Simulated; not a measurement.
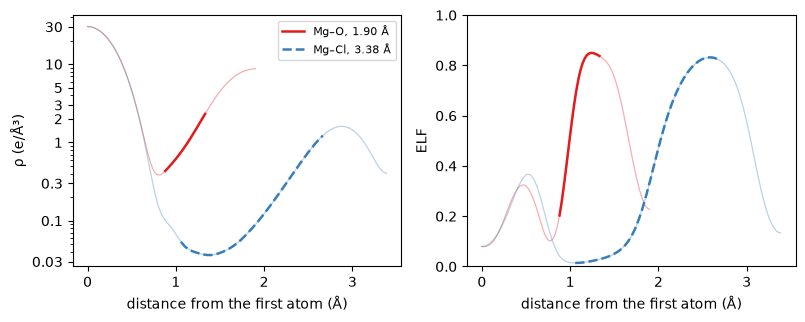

Mg$_{4}$ClO$_{4}$ (slab). Valence electron density and ELF along straight lines between neighbouring atoms. Thin, pale parts lie inside the atomic spheres.

A point of a scan over the structure, not its minimum; not relaxed (largest force 0.6 eV/Å); PAW files of the earlier set (soft_1); spin-polarised.

All numbers below come from an electronic-structure code, DFT PBE+D3(BJ), scalar-relativistic, plane waves, PAW.

In a PAW calculation such maps are meaningful between the atoms, not at the nuclei.

The calculation's input:

```
crystal:
  lattice:
    - [6.5890342365, 1.0e-10, 0.0]
    - [-3.2945171183, 5.7062710352, 0.0]
    - [0.0, 0.0, 17.4]
  atoms:
    - { symbol: Mg, position: [0.1666666667, 0.3333333333, 0.2298850575] }
    - { symbol: Mg, position: [0.1666666667, 0.8333333333, 0.2298850575] }
    - { symbol: Mg, position: [0.6666666667, 0.3333333333, 0.2298850575] }
    - { symbol: Mg, position: [0.6666666667, 0.8333333333, 0.2298850575] }
    - { symbol: O, position: [0.3333333333, 0.1666666667, 0.2298850575] }
    - { symbol: O, position: [0.3333333333, 0.6666666667, 0.2298850575] }
    - { symbol: O, position: [0.8333333333, 0.1666666667, 0.2298850575] }
    - { symbol: O, position: [0.8333333333, 0.6666666667, 0.2298850575] }
    - { symbol: Cl, position: [0.5, 0.5, 0.3908045977], spin: 1.0 }
basis:
  ecutwfc: 420
kpoints:
  mp_grid: { grid: [6, 6, 1] }
hamiltonian:
  xc: pbe
  pseudopotentials: { kind: paw, paw: { folder: soft_1 } }
  dispersion: d3bj
scf:
  occupations: { method: gaussian, width: 0.05 }
output:
  forces: true
  eigenvalues: true
  populations: true
  write_density: true
  write_potential: true
  elf: true
  volumetric_format: npy
magnetization:
  spin_polarized: true
efield:
  axis: 3
  dipole_correction: true
  ramp_width: 0.04
```

Launched as:

```sh
dft run input.yaml --threads 1 --pin off --max-ram 3072MiB --backend cpu --events-out ev --progress --plain --runs-dir out
```

**What can be read from the curves?**

Mg–O (1.90 Å): ρ is about 0.53 e/Å³ halfway; the ELF peaks at about 0.85 in the valence shell of O, 0.7 Å from its nucleus, and is about 0.40 at the midpoint.
Mg–Cl (3.38 Å): the density is about 0.05 e/Å³ at the midpoint, with its minimum of 0.04 e/Å³ about 1.4 Å from Mg; the ELF is about 0.10 at the midpoint (no localised pair shows between them).

A run of the PBE+D3(BJ) single point behind this (9 atoms in its input) took 58 s of wall time on one thread of Intel Xeon Platinum 8488C (Sapphire Rapids), with a peak memory of 0.92 GiB. The host was shared, and the program was a development build.
